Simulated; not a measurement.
Run report: TiH$_{4}$ClO$_{3}$, geometry relaxation

System: TiH$_{4}$ClO$_{3}$, multiplicity 2.
Method: UKS PBE/def2-SVP.

The input holds or restrains some coordinates. It belongs to a series of runs on one base structure; here: pulled along the bonds that form and break, towards end A. Figures and captions count atoms from 1; the log counts them from 0 in places.

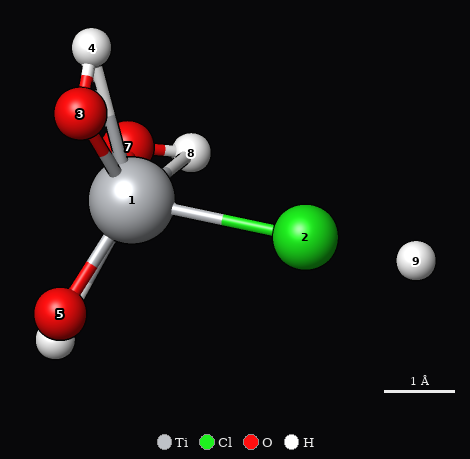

The structure as given in the input (ball-and-stick view, seen at a tilt; atoms are numbered from 1 in the order of the input). Sticks mark near contacts. Bond lengths as drawn: Cl–Ti 2.62 Å, H–O 1.01 Å, H–Ti 2.45 Å and O–Ti 1.92 Å.

### Results in brief

```tsv
quantity	value
outcome	converged under the restraints of the input
total energy	−41818.9434 eV
mean-field energy	−41818.9434 eV
⟨S²⟩	0.750
largest force (length of the vector) at the end, held atoms and coordinates included	1.084 eV/Å
hardware	4 threads of Arm Neoverse V1, 24 GiB of memory available, shared host
wall time	36 s (CPU time 2.3 min)
peak memory	0.22 GiB
```

### Input file
```yaml
crystal:
  periodic: [false, false, false]
  atoms:
    - { symbol: Ti, position_ang: [0.0, 0.0, 0.0] }
    - { symbol: Cl, position_ang: [0.0, 0.0, 2.62] }
    - { symbol: O, position_ang: [1.8106, 0.0, -0.6394] }
    - { symbol: H, position_ang: [2.1269, -0.9521, -0.756] }
    - { symbol: O, position_ang: [-0.9043, 1.5667, -0.6394] }
    - { symbol: H, position_ang: [-1.8621, 1.336, -0.8617] }
    - { symbol: O, position_ang: [-0.9043, -1.5667, -0.6394] }
    - { symbol: H, position_ang: [-1.359, -2.0324, 0.133] }
    - { symbol: H, position_ang: [0.0, 0.0, 4.29] }
magnetization:
  spin_polarized: true
  initial_magnetization: 1
basis:
  gaussian: { orbitals: def2-SVP }
hamiltonian:
  xc: pbe
relax:
  f_tol: 0.15
  max_steps: 25
  restrain:
    - { distance: [1, 8], at: 2.57, k: 30.0 }
    - { distance: [0, 1], at: 2.37, k: 30.0 }
```

Launch command:
```bash
dft run input.yaml --threads 4 --pin off --max-ram 5120MiB --backend cpu --events-out ev --progress --plain --runs-dir out
```

### Output
```
The last accepted step is kept in [file] (removed where the run ends without a failure and the disk answers)
Engine: dft, aarch64-unknown-linux-gnu
Functional definition: PBE
  parameter kappa = 0.804
  parameter beta = 0.06672455060314922
  exchange = pbe_x(kappa = kappa, mu = beta*pi^2/3)
  correlation = pbe_c(beta = beta)
1236 factors; their error is unknown
mean field evaluation 1: about -41798.3054 eV, gradient 7.0e1 eV
mean field evaluation 2: about -41287.0979 eV, gradient 3.1e2 eV
mean field evaluation 4: about -41544.7944 eV, gradient 2.2e2 eV
mean field evaluation 8: about -41817.9039 eV, gradient 2.2e-1 eV
mean field evaluation 16: about -41814.3726 eV, gradient 1.4e1 eV
mean field -41817.87029889 eV, -1536.7783883138 hartree, gradient 5.5e-5 eV, S^2 0.760844; 4 other end points of the search recorded, 0 dependent functions left out
the calculation of the forces begins
reference -41817.87040763 eV, -1536.7783923099 hartree; 34, 33 occupied and 77, 78 virtual orbitals, 1236 factors
relax step   1: F+E_penalty+E_count = -41817.87029889 eV  Δ(F+E_penalty+E_count) = +0.000e0 eV  max|allowed force component| = 2.288e0 eV/Å  E_restraint = 13.08750000 eV  max|allowed force component, restraints' pulls added| = 3.460e1 eV/Å  Δτ_max = 0.0000 Å  (113 SCF iters, accepted)
  distance Cl 1 - H 8 = 1.6700 Å
  distance Ti 0 - Cl 1 = 2.6200 Å
these checks for a lower state are left out or cut short: starts, cluster_reference, orbital_swaps, neighbouring_geometries, increment
1236 factors; their error is unknown
mean field evaluation 32: about -41818.2758 eV, gradient 1.1e-1 eV
mean field -41818.24174728 eV, -1536.7920387901 hartree, gradient 3.0e-5 eV, S^2 0.754906; 0 other end points of the search recorded, 0 dependent functions left out
[... from here on the field's lines of each further geometry are left out, up to the last ...]
relax step   2: F+E_penalty+E_count = -41818.24174728 eV  Δ(F+E_penalty+E_count) = -3.714e-1 eV  max|allowed force component| = 2.027e0 eV/Å  E_restraint = 4.30702702 eV  max|allowed force component, restraints' pulls added| = 1.927e1 eV/Å  Δτ_max = 0.1981 Å  (43 SCF iters, accepted)
relax step   3: F+E_penalty+E_count = -41818.76936027 eV  Δ(F+E_penalty+E_count) = -5.276e-1 eV  max|allowed force component| = 1.182e0 eV/Å  E_restraint = 0.44926610 eV  max|allowed force component, restraints' pulls added| = 4.697e0 eV/Å  Δτ_max = 0.2000 Å  (41 SCF iters, accepted)
relax step   4: F+E_penalty+E_count = -41818.89355955 eV  Δ(F+E_penalty+E_count) = -1.242e-1 eV  max|allowed force component| = 1.060e0 eV/Å  E_restraint = 0.02974646 eV  max|allowed force component, restraints' pulls added| = 6.664e-1 eV/Å  Δτ_max = 0.1843 Å  (36 SCF iters, accepted)
relax step   5: F+E_penalty+E_count = -41818.90755190 eV  Δ(F+E_penalty+E_count) = -1.399e-2 eV  max|allowed force component| = 1.198e0 eV/Å  E_restraint = 0.01536234 eV  max|allowed force component, restraints' pulls added| = 2.444e-1 eV/Å  Δτ_max = 0.0492 Å  (35 SCF iters, accepted)
relax step   6: F+E_penalty+E_count = -41818.93113136 eV  Δ(F+E_penalty+E_count) = -2.358e-2 eV  max|allowed force component| = 1.104e0 eV/Å  E_restraint = 0.01918621 eV  max|allowed force component, restraints' pulls added| = 3.527e-1 eV/Å  Δτ_max = 0.1133 Å  (33 SCF iters, accepted)
relax step   7: F+E_penalty+E_count = -41818.93563024 eV  Δ(F+E_penalty+E_count) = -4.499e-3 eV  max|allowed force component| = 1.100e0 eV/Å  E_restraint = 0.01840187 eV  max|allowed force component, restraints' pulls added| = 3.206e-1 eV/Å  Δτ_max = 0.0560 Å  (33 SCF iters, accepted)
relax step   8: F+E_penalty+E_count = -41818.93231244 eV  Δ(F+E_penalty+E_count) = +3.318e-3 eV  max|allowed force component| = 1.122e0 eV/Å  E_restraint = 0.01504082 eV  max|allowed force component, restraints' pulls added| = 3.597e-1 eV/Å  Δτ_max = 0.0752 Å  (33 SCF iters, accepted)
relax step   9: F+E_penalty+E_count = -41818.93349787 eV  Δ(F+E_penalty+E_count) = -1.185e-3 eV  max|allowed force component| = 1.097e0 eV/Å  E_restraint = 0.01592619 eV  max|allowed force component, restraints' pulls added| = 3.774e-1 eV/Å  Δτ_max = 0.1449 Å  (39 SCF iters, accepted)
relax step  10: F+E_penalty+E_count = -41818.94315086 eV  Δ(F+E_penalty+E_count) = -9.653e-3 eV  max|allowed force component| = 1.065e0 eV/Å  E_restraint = 0.01895548 eV  max|allowed force component, restraints' pulls added| = 1.676e-1 eV/Å  Δτ_max = 0.1888 Å  (35 SCF iters, accepted)
relax step  11: F+E_penalty+E_count = -41818.94471017 eV  Δ(F+E_penalty+E_count) = -1.559e-3 eV  max|allowed force component| = 1.064e0 eV/Å  E_restraint = 0.01807986 eV  max|allowed force component, restraints' pulls added| = 6.842e-2 eV/Å  Δτ_max = 0.0674 Å  (35 SCF iters, accepted)
relax step  12: F+E_penalty+E_count = -41818.94083981 eV  Δ(F+E_penalty+E_count) = +3.870e-3 eV  max|allowed force component| = 1.121e0 eV/Å  E_restraint = 0.03528019 eV  max|allowed force component, restraints' pulls added| = 1.067e0 eV/Å  Δτ_max = 0.1952 Å  (34 SCF iters, rejected (line search))
the calculation of the forces begins
reference -41818.94336139 eV, -1536.8178226331 hartree; 34, 33 occupied and 77, 78 virtual orbitals, 1236 factors
relax step  13: F+E_penalty+E_count = -41818.94325148 eV  Δ(F+E_penalty+E_count) = +1.459e-3 eV  max|allowed force component| = 1.082e0 eV/Å  E_restraint = 0.01663604 eV  max|allowed force component, restraints' pulls added| = 1.012e-1 eV/Å  Δτ_max = 0.0427 Å  (33 SCF iters, accepted)
  distance Cl 1 - H 8 = 2.5715 Å
  distance Ti 0 - Cl 1 = 2.3367 Å
1236 factors; their error is unknown
mean field evaluation 128: about -41818.9806 eV, gradient 1.0e-1 eV
```

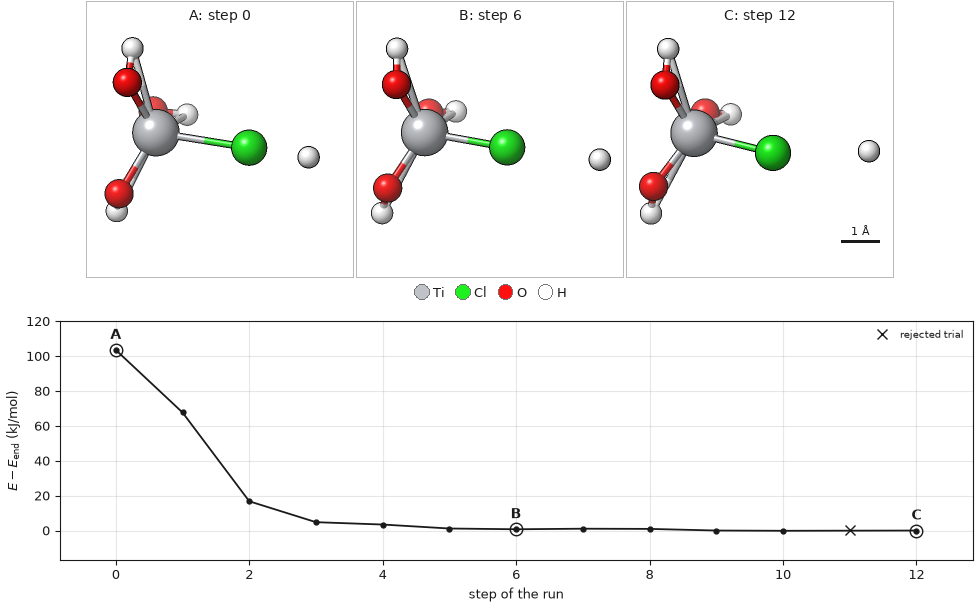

Frames of the restrained relaxation (ball-and-stick view, seen at a tilt) above the curves, on which the letters mark them (the first geometry is step 0 here and step 1 in the log).

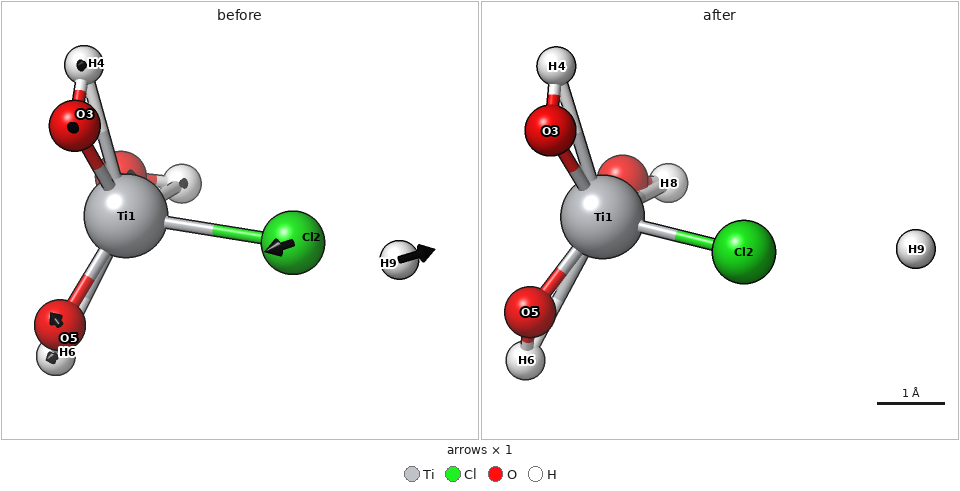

Before (left) and after (right) the restrained relaxation, at one scale (ball-and-stick view, seen at a tilt). The black arrows give the displacements, at true length. The atom that moves furthest after the best rigid fit is H9 (0.62 Å). By element the largest moves are H 0.62 Å, Cl 0.49 Å, O 0.37 Å, Ti 0.06 Å. Among the contacts that change: Ti1–Cl2 2.620 → 2.337 Å, Ti1–H8 2.449 → 2.602 Å, Ti1–O7 1.919 → 1.776 Å, Ti1–O3 1.920 → 1.790 Å. Among the angles that change: Ti1–O7–H8 109.5° → 140.6°, Ti1–H8–O7 47.6° → 25.7°, Ti1–O5–H6 109.5° → 127.9°. Over 12 geometry steps the energy falls by 103.5 kJ/mol. Largest force component: 2.3 eV/Å at the start, 1.1 eV/Å at the end. The line search rejected the trial step at point 11 (counted from 0) and went back. (Atoms are counted from 1 in the order of the input.)

```
mean field -41818.94325148 eV, -1536.8178185939 hartree, gradient 1.1e-5 eV, S^2 0.750498; 1 other end points of the search recorded, 0 dependent functions left out
the calculation of the forces begins
reference -41818.94336139 eV, -1536.8178226331 hartree; 34, 33 occupied and 77, 78 virtual orbitals, 1236 factors
Total energy: -41818.94336139 eV, -1536.8178226331 hartree
Atom 0 at     0.003472     0.031571    -0.044261 Å, force     0.041647     0.037340     0.963427 eV/Å
Atom 1 at     0.072519     0.355963     2.268812 Å, force    -0.025255    -0.071325    -1.081796 eV/Å
Atom 2 at     1.653320    -0.040992    -0.735070 Å, force     0.028843    -0.036508     0.001365 eV/Å
Atom 3 at     2.206687    -0.838951    -0.831182 Å, force    -0.038452     0.039915     0.010876 eV/Å
Atom 4 at    -0.850847     1.379006    -0.854688 Å, force    -0.035790     0.037214     0.032242 eV/Å
Atom 5 at    -1.810891     1.490521    -0.979748 Å, force     0.020542    -0.008467    -0.004477 eV/Å
Atom 6 at    -0.845636    -1.512406    -0.262609 Å, force    -0.043751    -0.024761     0.029739 eV/Å
Atom 7 at    -1.425614    -2.126822     0.220772 Å, force     0.060025     0.059055    -0.035992 eV/Å
Atom 8 at    -0.095210    -0.386390     4.725073 Å, force    -0.007807    -0.032464     0.084616 eV/Å
Dipole moment:    -0.365534    -0.519912    -0.390676 e Å
```

### Trajectory as extended XYZ (Å, eV, eV/Å), 13 frames, from step=1 to step=13
```
9
Properties=species:S:1:pos:R:3:forces:R:3 step=1 energy=-41817.87030
Ti    0.0000    0.0000    0.0000    0.1830   0.2219  -1.8201
Cl    0.0000    0.0000    2.6200    0.0180   0.0505  -0.1029
O     1.8106    0.0000   -0.6394   -1.8334  -1.3187   0.8407
H     2.1269   -0.9521   -0.7560   -0.3076   1.2634   0.0345
O    -0.9043    1.5667   -0.6394   -0.2259  -2.2877   0.6892
H    -1.8621    1.3360   -0.8617    1.2315   0.4237   0.1738
O    -0.9043   -1.5667   -0.6394    0.4785   1.2803   2.0513
H    -1.3590   -2.0324    0.1330    0.4883   0.4264  -1.0011
H     0.0000    0.0000    4.2900   -0.0326  -0.0597  -0.8653
9
Properties=species:S:1:pos:R:3:forces:R:3 step=2 energy=-41818.24175
Ti    0.0010    0.0009   -0.0020    0.1379   0.1363  -0.7909
Cl    0.0003    0.0008    2.4220   -0.0487  -0.0639  -1.6618
O     1.7906   -0.0091   -0.6296   -1.8271  -0.8671   0.6281
H     2.1239   -0.9428   -0.7561   -0.1895   0.8567   0.0524
O    -0.9023    1.5445   -0.6306    0.1551  -2.0268   0.5387
H    -1.8526    1.3387   -0.8608    0.8246   0.3079   0.1386
O    -0.8971   -1.5512   -0.6213    0.6212   1.3877   1.6347
H    -1.3556   -2.0294    0.1267    0.3337   0.2821  -0.7136
H    -0.0005   -0.0009    4.4588   -0.0070  -0.0128   0.1739
9
Properties=species:S:1:pos:R:3:forces:R:3 step=3 energy=-41818.76936
Ti    0.0023    0.0016   -0.0455    0.0384   0.0188  -0.3458
Cl   -0.0028   -0.0038    2.2396   -0.0565  -0.0796  -0.8385
O     1.7563   -0.0197   -0.6259   -1.0750  -0.4828   0.2274
H     2.1207   -0.9303   -0.7537   -0.0650   0.5008   0.0234
O    -0.8940    1.5095   -0.6272    0.1353  -1.1822   0.1805
H    -1.8409    1.3430   -0.8577    0.4451   0.2243   0.0716
O    -0.8841   -1.5251   -0.5985    0.3938   0.8681   0.9465
H    -1.3494   -2.0231    0.1171    0.1845   0.1340  -0.4365
H    -0.0003   -0.0006    4.6588   -0.0007  -0.0013   0.1714
9
Properties=species:S:1:pos:R:3:forces:R:3 step=4 energy=-41818.89356
Ti    0.0034    0.0056   -0.0606    0.0333   0.0726   0.6513
Cl   -0.0389   -0.0523    2.2643    0.0155   0.0210  -1.0595
O     1.6915   -0.0067   -0.7028   -0.2700  -0.2643   0.1173
H     2.0976   -0.8925   -0.8162    0.0690   0.1964  -0.0379
O    -0.8450    1.4692   -0.6955   -0.0886  -0.3988   0.0829
H    -1.7946    1.3540   -0.9119    0.1350   0.1819  -0.0141
O    -0.8680   -1.4940   -0.5541    0.0944   0.2347   0.3227
H    -1.3207   -2.0122    0.1426    0.0108  -0.0443  -0.1678
H    -0.0175   -0.0195    4.8413    0.0006   0.0009   0.1051
9
Properties=species:S:1:pos:R:3:forces:R:3 step=5 energy=-41818.90755
Ti   -0.0022    0.0001   -0.0718   -0.0087   0.0203   1.1983
Cl   -0.0469   -0.0496    2.2654    0.0270   0.0379  -1.1124
O     1.6787   -0.0167   -0.6911   -0.0540   0.0448  -0.0268
H     2.1199   -0.8708   -0.8431    0.1796  -0.0954  -0.0567
O    -0.8420    1.4537   -0.6971    0.0816  -0.0293  -0.0257
H    -1.7853    1.3993   -0.9287   -0.1769   0.1181  -0.0630
O    -0.8765   -1.4922   -0.5168    0.0388   0.0552  -0.0263
H    -1.3170   -2.0456    0.1516   -0.0881  -0.1520   0.0103
H    -0.0211   -0.0267    4.8387    0.0008   0.0004   0.1021
9
Properties=species:S:1:pos:R:3:forces:R:3 step=6 energy=-41818.93113
Ti   -0.0115   -0.0188   -0.0527    0.1667   0.1669   0.8936
Cl    0.0000    0.0524    2.2805   -0.0160  -0.0325  -1.1039
O     1.6541   -0.0325   -0.7170   -0.2081   0.2014   0.0955
H     2.1807   -0.8385   -0.8305    0.1869  -0.2335  -0.0604
O    -0.8391    1.4156   -0.7362    0.2971  -0.0490   0.1119
H    -1.7912    1.4597   -0.9049   -0.3527   0.0663  -0.0938
O    -0.8737   -1.5180   -0.4794    0.1362   0.1642  -0.1144
H    -1.3791   -2.1060    0.0978   -0.2082  -0.2774   0.1690
H    -0.0324   -0.0624    4.8494   -0.0021  -0.0064   0.1026
9
Properties=species:S:1:pos:R:3:forces:R:3 step=7 energy=-41818.93563
Ti   -0.0083   -0.0058   -0.0391   -0.0182  -0.0453   0.9258
Cl   -0.0124    0.0485    2.2953    0.0138   0.0039  -1.1003
O     1.6591   -0.0562   -0.6959   -0.1469   0.2314   0.0578
H     2.1997   -0.8436   -0.8687    0.0872  -0.1575  -0.0293
O    -0.8578    1.4158   -0.7219    0.2832   0.0084   0.0627
H    -1.7996    1.4915   -0.9413   -0.2020   0.0098  -0.0431
O    -0.8810   -1.4984   -0.4513    0.2141   0.2753  -0.1955
H    -1.3695   -2.1501    0.0645   -0.2303  -0.3206   0.2209
H    -0.0225   -0.0503    4.8656   -0.0009  -0.0054   0.1010
9
Properties=species:S:1:pos:R:3:forces:R:3 step=8 energy=-41818.93231
Ti   -0.0213   -0.0341   -0.0515    0.0670   0.1373   1.0141
Cl    0.0127    0.1107    2.2828   -0.0200  -0.0726  -1.1217
O     1.6454   -0.0483   -0.7033    0.1645  -0.1892  -0.0421
H     2.2404   -0.8117   -0.8550   -0.1994   0.1880   0.0493
O    -0.8398    1.4042   -0.7322   -0.3355   0.0571  -0.0757
H    -1.7936    1.5460   -0.9144    0.3427  -0.0812   0.0730
O    -0.8888   -1.5375   -0.4291   -0.2799  -0.3597   0.2576
H    -1.4152   -2.2093    0.0571    0.2630   0.3293  -0.2505
H    -0.0319   -0.0685    4.8527   -0.0026  -0.0091   0.0961
9
Properties=species:S:1:pos:R:3:forces:R:3 step=9 energy=-41818.93350
Ti   -0.0023   -0.0103   -0.0409    0.1274   0.4506   0.9905
Cl    0.0550    0.2493    2.2822   -0.0325  -0.0909  -1.0971
O     1.6629   -0.0300   -0.7110   -0.1218  -0.0226   0.0274
H     2.1514   -0.8625   -0.8405    0.1048  -0.0530  -0.0270
O    -0.8466    1.3810   -0.7903   -0.2046   0.0039   0.0418
H    -1.8060    1.5491   -0.8848    0.2271  -0.0656   0.0168
O    -0.8248   -1.5393   -0.3409   -0.2368  -0.3774   0.0332
H    -1.4208   -2.2282    0.0085    0.1417   0.1740  -0.0771
H    -0.0609   -0.1576    4.8248   -0.0054  -0.0188   0.0914
9
Properties=species:S:1:pos:R:3:forces:R:3 step=10 energy=-41818.94315
Ti    0.0073    0.0110   -0.0612    0.0134   0.0870   1.0465
Cl    0.0238    0.3218    2.2530    0.0377  -0.1013  -1.0651
O     1.6618   -0.0527   -0.7464   -0.0186   0.0316   0.0209
H     2.2183   -0.8468   -0.8455   -0.0151  -0.0028   0.0027
O    -0.8491    1.3912   -0.8108    0.0413  -0.0134  -0.0475
H    -1.8081    1.5166   -0.9185   -0.0456   0.0046  -0.0067
O    -0.8355   -1.5334   -0.2930   -0.0052   0.0179  -0.0455
H    -1.4185   -2.1498    0.1802   -0.0025   0.0041   0.0079
H    -0.0923   -0.3063    4.7493   -0.0054  -0.0278   0.0867
9
Properties=species:S:1:pos:R:3:forces:R:3 step=11 energy=-41818.94471
Ti    0.0061    0.0157   -0.0467    0.0202   0.1338   1.0212
Cl    0.0626    0.3766    2.2598   -0.0017  -0.1408  -1.0641
O     1.6569   -0.0499   -0.7367   -0.0108   0.0326   0.0011
H     2.2033   -0.8484   -0.8498    0.0090  -0.0237   0.0006
O    -0.8492    1.3854   -0.8152    0.0351  -0.0029  -0.0395
H    -1.8068    1.5053   -0.9398   -0.0471   0.0020  -0.0060
O    -0.8396   -1.5282   -0.2760    0.0202   0.0454  -0.0165
H    -1.4154   -2.1543    0.1921   -0.0170  -0.0145   0.0187
H    -0.1100   -0.3506    4.7194   -0.0079  -0.0319   0.0844
9
Properties=species:S:1:pos:R:3:forces:R:3 step=12 energy=-41818.94084 accepted=F
Ti    0.0100    0.0473   -0.0318    0.0174   0.1279   0.9796
Cl    0.1325    0.5102    2.2634   -0.0702  -0.1760  -1.1215
O     1.6504   -0.0389   -0.7404    0.0213  -0.0600  -0.0086
H     2.1855   -0.8497   -0.8323   -0.0140   0.0349   0.0083
O    -0.8522    1.3650   -0.8847   -0.0283  -0.0152   0.0514
H    -1.8138    1.4748   -0.9991    0.0200  -0.0060  -0.0034
O    -0.8313   -1.5113   -0.1918    0.0116   0.0755   0.0580
H    -1.4269   -2.1190    0.2801    0.0524   0.0546  -0.0261
H    -0.1463   -0.5268    4.6437   -0.0101  -0.0357   0.0623
9
Properties=species:S:1:pos:R:3:forces:R:3 step=13 energy=-41818.94325
Ti    0.0035    0.0316   -0.0443    0.0416   0.0373   0.9634
Cl    0.0725    0.3560    2.2688   -0.0253  -0.0713  -1.0818
O     1.6533   -0.0410   -0.7351    0.0288  -0.0365   0.0014
H     2.2067   -0.8390   -0.8312   -0.0385   0.0399   0.0109
O    -0.8508    1.3790   -0.8547   -0.0358   0.0372   0.0322
H    -1.8109    1.4905   -0.9797    0.0205  -0.0085  -0.0045
O    -0.8456   -1.5124   -0.2626   -0.0438  -0.0248   0.0297
H    -1.4256   -2.1268    0.2208    0.0600   0.0591  -0.0360
H    -0.0952   -0.3864    4.7251   -0.0078  -0.0325   0.0846
```
